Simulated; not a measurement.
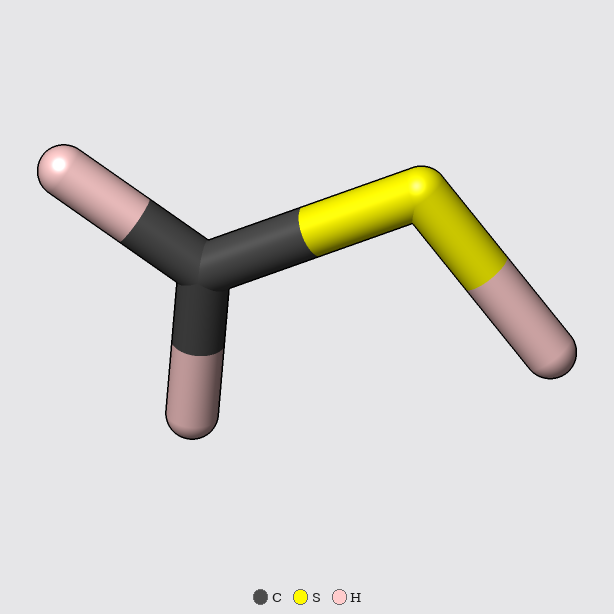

(Drawn from a calculation with the program.)

Rendered structure (stick style).

State: charge +1, singlet.

> What is the molecular formula?

CH3S(+), 5 atoms: 1 carbon, 3 hydrogen and 1 sulfur.

> What is the point group of this geometry?

Cs.

The PBE0-D4/def2-TZVP relaxation behind this (5 atoms in its input) took 6 s of wall time on 2 threads of Arm Neoverse V1. The host was shared, so the time is rough. The program was a development build.
